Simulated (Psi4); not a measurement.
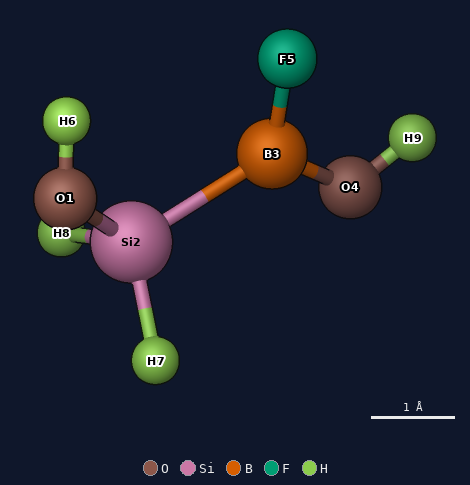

*The structure as given in the input (ball-and-stick view, seen at a tilt; atoms are numbered from 1 in the order of the input).*

Bond lengths as drawn: B–F 1.34 Å, B–O 1.35 Å, B–Si 2.04 Å, H–O 0.96 Å, H–Si 1.48 to 1.49 Å and O–Si 1.65 Å.

Energy and gradient calculation of BSiH4O2F

BSiH4O2F, computed with PBE/aug-cc-pVDZ, RKS (Psi4 1.11).

The geometry comes from this level: PBE0-D4/def2-TZVP.

Log
```
Psi4 1.11 release

gradient() will perform analytic gradient computation.

   => Loading Basis Set <=

    Name: AUG-CC-PVDZ
    Role: ORBITAL
    Keyword: BASIS

         ---------------------------------------------------------
                                   SCF
                              RKS Reference
                        1 Threads,   1525 MiB Core
         ---------------------------------------------------------

  ==> Geometry <==

    Molecular point group: c1
    Full point group: C1

    Geometry (in Angstrom), charge = 0, multiplicity = 1:

       Center              X                  Y                   Z               Mass
    ------------   -----------------  -----------------  -----------------  -----------------
         O            1.241340135156     0.484263674348     1.703852172507    15.994914619570
         SI           0.926440135156    -0.605636325652     0.501052172507    27.976926534650
         B           -0.612659864844     0.028163674348    -0.670047827493    11.009305360000
         O           -0.879159864844    -0.547436325652    -1.858147827493    15.994914619570
         F           -1.399659864844     1.031063674348    -0.249547827493    18.998403162730
         H            0.489840135156     0.932263674348     2.093752172507     1.007825032230
         H            2.182140135156    -0.745636325652    -0.277247827493     1.007825032230
         H            0.582140135156    -1.947436325652     1.057152172507     1.007825032230
         H           -1.642459864844    -0.168436325652    -2.310247827493     1.007825032230

  Running in c1 symmetry.

  Rotational constants: A =      0.23143  B =      0.07968  C =      0.06091 [cm^-1]
  Rotational constants: A =   6938.05847  B =   2388.71020  C =   1826.06606 [MHz]
  Nuclear repulsion =  215.356529037151603

  Charge       = 0
  Multiplicity = 1
  Electrons    = 48
  Nalpha       = 24
  Nbeta        = 24

  ==> Algorithm <==

  SCF Algorithm Type is DF.
  DIIS enabled.
  MOM disabled.
  Fractional occupation disabled.
  Guess Type is SAD.
  Energy threshold   = 1.00e-08
  Density threshold  = 1.00e-08
  Integral threshold = 1.00e-12

  ==> Primary Basis <==

  Basis Set: AUG-CC-PVDZ
    Blend: AUG-CC-PVDZ
    Number of shells: 67
    Number of basis functions: 155
    Number of Cartesian functions: 165
    Spherical Harmonics?: true
    Max angular momentum: 2

  ==> DFT Potential <==

   => LibXC <=

    Version 7.1.2

   => Composite Functional: PBE <=

    PBE GGA Exchange-Correlation Functional

    Deriv               =              1
    GGA                 =           TRUE
    Meta                =          FALSE

    Exchange Hybrid     =          FALSE
    MP2 Hybrid          =          FALSE

   => Exchange Functionals <=

    1.0000     XC_GGA_X_PBE

   => Correlation Functionals <=

    1.0000     XC_GGA_C_PBE

   => LibXC Density Thresholds  <==

    XC_GGA_C_PBE:  1.00E-12
    XC_GGA_X_PBE:  1.00E-15

   => Molecular Quadrature <=

    Radial Scheme          =       TREUTLER
    Pruning Scheme         =           NONE
    Nuclear Scheme         =       TREUTLER

    Blocking Scheme        =         OCTREE
    BS radius alpha        =              1
    Pruning alpha          =              1
    Radial Points          =             75
    Spherical Points       =            302
    Total Points           =         196154
    Total Blocks           =           1506
    Max Points             =            256
    Max Functions          =            155
    Weights Tolerance      =       1.00E-15

   => Loading Basis Set <=

    Name: (AUG-CC-PVDZ AUX)
    Role: JKFIT
    Keyword: DF_BASIS_SCF

  ==> Integral Setup <==

  DFHelper Memory: AOs need 0.113 GiB; user supplied 0.364 GiB.
  SCF_SUBTYPE=INCORE selected. In-core MEM_DF algorithm will be used.
  Using in-core AOs.

  ==> MemDFJK: Density-Fitted J/K Matrices <==

    J tasked:                   Yes
    K tasked:                    No
    wK tasked:                   No
    Memory [MiB]:               373
    Algorithm:                 Core
    Schwarz Cutoff:           1E-12
    Mask sparsity (%):       1.2737
    Fitting Condition:        1E-10

   => Auxiliary Basis Set <=

  Basis Set: (AUG-CC-PVDZ AUX)
    Blend: AUG-CC-PVDZ-JKFIT
    Number of shells: 200
    Number of basis functions: 600
    Number of Cartesian functions: 694
    Spherical Harmonics?: true
    Max angular momentum: 3

  Cached 100.0% of DFT collocation blocks in 0.753 [GiB].

  Minimum eigenvalue in the overlap matrix is 1.9765475025E-04.
  Reciprocal condition number of the overlap matrix is 2.0448325150E-05.
    Using symmetric orthogonalization.

  ==> Pre-Iterations <==

  SCF Guess: Superposition of Atomic Densities via on-the-fly atomic UHF (no occupation information).

   -------------------------
    Irrep   Nso     Nmo
   -------------------------
     A        155     155
   -------------------------
    Total     155     155
   -------------------------

  ==> Iterations <==

                           Total Energy        Delta E     RMS |[F,P]|

   @DF-RKS iter SAD:  -566.08693268558102   -5.66087e+02   0.00000e+00
   @DF-RKS iter   1:  -566.30387228316613   -2.16940e-01   6.94415e-03 DIIS/ADIIS
   @DF-RKS iter   2:  -564.36763326639812    1.93624e+00   1.49109e-02 DIIS/ADIIS
   @DF-RKS iter   3:  -566.73003365818556   -2.36240e+00   1.72614e-03 DIIS/ADIIS
   @DF-RKS iter   4:  -566.75307134661307   -2.30377e-02   1.16104e-03 DIIS/ADIIS
   @DF-RKS iter   5:  -566.76385448254348   -1.07831e-02   3.45702e-04 DIIS/ADIIS
   @DF-RKS iter   6:  -566.76501290523868   -1.15842e-03   7.09215e-05 DIIS
   @DF-RKS iter   7:  -566.76506721583462   -5.43106e-05   3.12776e-05 DIIS
   @DF-RKS iter   8:  -566.76507292943450   -5.71360e-06   1.79879e-05 DIIS
   @DF-RKS iter   9:  -566.76507617467360   -3.24524e-06   5.74758e-06 DIIS
   @DF-RKS iter  10:  -566.76507643594675   -2.61273e-07   1.70709e-06 DIIS
   @DF-RKS iter  11:  -566.76507642390800    1.20388e-08   2.41371e-06 DIIS
   @DF-RKS iter  12:  -566.76507646740572   -4.34977e-08   9.21091e-07 DIIS
   @DF-RKS iter  13:  -566.76507647279345   -5.38773e-09   4.82138e-07 DIIS
   @DF-RKS iter  14:  -566.76507647395067   -1.15722e-09   3.91752e-07 DIIS
   @DF-RKS iter  15:  -566.76507647521134   -1.26067e-09   7.82947e-08 DIIS
   @DF-RKS iter  16:  -566.76507647529911   -8.77662e-11   6.16227e-08 DIIS
   @DF-RKS iter  17:  -566.76507647529877    3.41061e-13   6.12827e-08 DIIS
   @DF-RKS iter  18:  -566.76507647531787   -1.90994e-11   3.78179e-08 DIIS
   @DF-RKS iter  19:  -566.76507647532753   -9.66338e-12   1.81939e-08 DIIS
   @DF-RKS iter  20:  -566.76507647533117   -3.63798e-12   6.66930e-09 DIIS
  Energy and wave function converged.

  ==> Post-Iterations <==

   Electrons on quadrature grid:
      Ntotal   =   48.0000166775 ; deviation = 1.668e-05

    Orbital Energies [Eh]
    ---------------------

    Doubly Occupied:

       1A    -65.445445     2A    -24.300258     3A    -18.813048
       4A    -18.775420     5A     -6.587522     6A     -5.074041
       7A     -3.487426     8A     -3.484453     9A     -3.484076
      10A     -1.126436    11A     -0.971427    12A     -0.924092
      13A     -0.546842    14A     -0.511615    15A     -0.493049
      16A     -0.438079    17A     -0.416615    18A     -0.398813
      19A     -0.343025    20A     -0.336315    21A     -0.330658
      22A     -0.323514    23A     -0.274143    24A     -0.250318

    Virtual:

      25A     -0.056150    26A     -0.040346    27A     -0.031219
      28A      0.004756    29A      0.016679    30A      0.019740
      31A      0.022066    32A      0.028432    33A      0.042415
      34A      0.052131    35A      0.057552    36A      0.065900
      37A      0.068975    38A      0.090993    39A      0.098062
      40A      0.105051    41A      0.108209    42A      0.117063
      43A      0.131067    44A      0.141417    45A      0.149901
      46A      0.152378    47A      0.159077    48A      0.172836
      49A      0.179307    50A      0.187698    51A      0.193764
      52A      0.201967    53A      0.216939    54A      0.220243
      55A      0.243625    56A      0.254082    57A      0.262848
      58A      0.265188    59A      0.268804    60A      0.286254
      61A      0.309402    62A      0.316829    63A      0.328188
      64A      0.341209    65A      0.359775    66A      0.365469
      67A      0.377564    68A      0.389193    69A      0.401963
      70A      0.413006    71A      0.431203    72A      0.437972
      73A      0.450192    74A      0.471267    75A      0.473348
      76A      0.480320    77A      0.500074    78A      0.520638
      79A      0.521813    80A      0.529836    81A      0.558269
      82A      0.571580    83A      0.579261    84A      0.600853
      85A      0.614666    86A      0.644354    87A      0.668410
      88A      0.711161    89A      0.737086    90A      0.759788
      91A      0.781779    92A      0.809417    93A      0.828996
      94A      0.834660    95A      0.850383    96A      0.886324
      97A      0.920897    98A      0.947253    99A      0.983773
     100A      1.004889   101A      1.016808   102A      1.063200
     103A      1.087402   104A      1.096545   105A      1.130845
     106A      1.148006   107A      1.185113   108A      1.191834
     109A      1.228957   110A      1.283725   111A      1.291322
     112A      1.304365   113A      1.321267   114A      1.363165
     115A      1.375133   116A      1.431735   117A      1.443871
     118A      1.513501   119A      1.558470   120A      1.590192
     121A      1.604484   122A      1.655647   123A      1.700569
     124A      1.762738   125A      1.773789   126A      1.842918
     127A      1.870862   128A      1.910399   129A      1.941809
     130A      2.008796   131A      2.023555   132A      2.039912
     133A      2.117044   134A      2.155594   135A      2.226872
     136A      2.362553   137A      2.536719   138A      2.592008
     139A      2.671365   140A      3.149831   141A      3.165997
     142A      3.190132   143A      3.210528   144A      3.235720
     145A      3.257200   146A      3.273402   147A      3.296708
     148A      3.371116   149A      3.713266   150A      3.753919
     151A      4.361998   152A      4.409033   153A      4.439722
     154A      4.510653   155A      4.536988

    Final Occupation by Irrep:
              A
    DOCC [    24 ]
    NA   [    24 ]
    NB   [    24 ]

  @DF-RKS Final Energy:  -566.76507647533117

   => Energetics <=

    Nuclear Repulsion Energy =            215.3565290371516028
    One-Electron Energy =               -1211.7290907357057677
    Two-Electron Energy =                 483.3318119497994303
    DFT Exchange-Correlation Energy =     -53.7243267265765141
    Empirical Dispersion Energy =           0.0000000000000000
    VV10 Nonlocal Energy =                  0.0000000000000000
    Total Energy =                       -566.7650764753311705

Computation Completed

Properties will be evaluated at   0.000000,   0.000000,   0.000000 [a0]

Properties computed using the SCF density matrix

 Multipole Moments:

 ------------------------------------------------------------------------------------
     Multipole            Electronic (a.u.)      Nuclear  (a.u.)        Total (a.u.)
 ------------------------------------------------------------------------------------

 L = 1.  Multiply by 2.5417464519 to convert [e a0] to [Debye]
 Dipole X            :         -4.2135240            3.4374619           -0.7760622
 Dipole Y            :          2.9639894           -2.8216325            0.1423568
 Dipole Z            :         -1.7442381            1.4127673           -0.3314708
 Magnitude           :                                                    0.8558100

 ------------------------------------------------------------------------------------

	total time  =         14 seconds =       0.23 minutes

         ------------------------------------------------------------
                                   SCF GRAD
         ------------------------------------------------------------

  ==> Geometry <==

    Molecular point group: c1
    Full point group: C1

    Geometry (in Angstrom), charge = 0, multiplicity = 1:

       Center              X                  Y                   Z               Mass
    ------------   -----------------  -----------------  -----------------  -----------------
         O            1.241340135156     0.484263674348     1.703852172507    15.994914619570
         SI           0.926440135156    -0.605636325652     0.501052172507    27.976926534650
         B           -0.612659864844     0.028163674348    -0.670047827493    11.009305360000
         O           -0.879159864844    -0.547436325652    -1.858147827493    15.994914619570
         F           -1.399659864844     1.031063674348    -0.249547827493    18.998403162730
         H            0.489840135156     0.932263674348     2.093752172507     1.007825032230
         H            2.182140135156    -0.745636325652    -0.277247827493     1.007825032230
         H            0.582140135156    -1.947436325652     1.057152172507     1.007825032230
         H           -1.642459864844    -0.168436325652    -2.310247827493     1.007825032230

  Nuclear repulsion =  215.356529037151603

  ==> Basis Set <==

  Basis Set: AUG-CC-PVDZ
    Blend: AUG-CC-PVDZ
    Number of shells: 67
    Number of basis functions: 155
    Number of Cartesian functions: 165
    Spherical Harmonics?: true
    Max angular momentum: 2

  ==> DFJKGrad: Density-Fitted SCF Gradients <==

    Gradient:                    1
    J tasked:                  Yes
    K tasked:                   No
    wK tasked:                  No
    Integrals threads:           1
    Memory [MiB]:             1144
    Schwarz Cutoff:          1E-12
    Fitting Condition:       1E-10

   => Auxiliary Basis Set <=

  Basis Set: (AUG-CC-PVDZ AUX)
    Blend: AUG-CC-PVDZ-JKFIT
    Number of shells: 200
    Number of basis functions: 600
    Number of Cartesian functions: 694
    Spherical Harmonics?: true
    Max angular momentum: 3

  ==> DFT Potential <==

   => LibXC <=

    Version 7.1.2

   => Composite Functional: PBE <=

    PBE GGA Exchange-Correlation Functional

    Deriv               =              1
    GGA                 =           TRUE
    Meta                =          FALSE

    Exchange Hybrid     =          FALSE
    MP2 Hybrid          =          FALSE

   => Exchange Functionals <=

    1.0000     XC_GGA_X_PBE

   => Correlation Functionals <=

    1.0000     XC_GGA_C_PBE

   => LibXC Density Thresholds  <==

    XC_GGA_C_PBE:  1.00E-12
    XC_GGA_X_PBE:  1.00E-15

   => Molecular Quadrature <=

    Radial Scheme          =       TREUTLER
    Pruning Scheme         =           NONE
    Nuclear Scheme         =       TREUTLER

    Blocking Scheme        =         OCTREE
    BS radius alpha        =              1
    Pruning alpha          =              1
    Radial Points          =             75
    Spherical Points       =            302
    Total Points           =         196154
    Total Blocks           =           1506
    Max Points             =            256
    Max Functions          =            155
    Weights Tolerance      =       1.00E-15

  -Total Gradient:
     Atom            X                  Y                   Z
    ------   -----------------  -----------------  -----------------
       1       -0.017555155586    -0.017250968994    -0.021053247354
       2        0.010952493719     0.016080426677     0.023645031175
       3       -0.014041771371     0.010272555185    -0.003466369177
       4       -0.008068985174     0.012867508426     0.008095725550
       5        0.013740738139    -0.018320713386    -0.008280138213
       6        0.009678877803    -0.005787735408    -0.005073164058
       7       -0.006514372419     0.000543521354     0.003371922051
       8        0.001388251304     0.007040972063    -0.002892755453
       9        0.010289436255    -0.005390017238     0.005656046803

	total time  =          3 seconds =       0.05 minutes

    Psi4 run time: 0:00:16.66
```

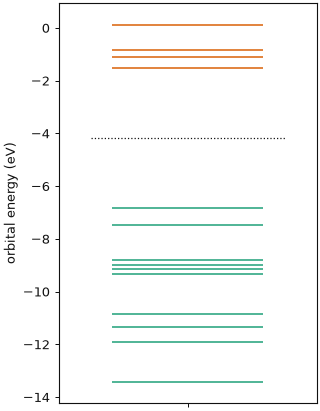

*Orbital energies near the frontier; the dotted line parts filled from empty levels, and levels within 0.02 eV of each other stand side by side.*

Highest filled −6.81 eV, lowest empty −1.53 eV, 5.28 eV apart.

The run was set up as follows.

Input file (input.in)
```
memory 1.6 GB

molecule {
  0 1
  O      1.152500     0.650100     1.703000
  Si     0.837600    -0.439800     0.500200
  B     -0.701500     0.194000    -0.670900
  O     -0.968000    -0.381600    -1.859000
  F     -1.488500     1.196900    -0.250400
  H      0.401000     1.098100     2.092900
  H      2.093300    -0.579800    -0.278100
  H      0.493300    -1.781600     1.056300
  H     -1.731300    -0.002600    -2.311100
  units angstrom
  symmetry c1
}

set globals {
  basis aug-cc-pVDZ
  reference rks
  scf_type df
  diis_max_vecs 4
}

e_tot = gradient('pbe')
```

Run as:
```bash
psi4 -i input.in -o input.out -n 1
```

Results in brief

- outcome: converged
- total energy: −566.765076 hartree
- basis functions: 155
- largest force: 1.665 eV/Å
- HOMO: −6.81 eV
- LUMO: −1.53 eV
- dipole moment: 2.18 D
- hardware: 1 thread of Intel Xeon (Granite Rapids), 16 GiB of memory available, shared host
- wall time: 18 s
- peak memory: 1.1 GiB
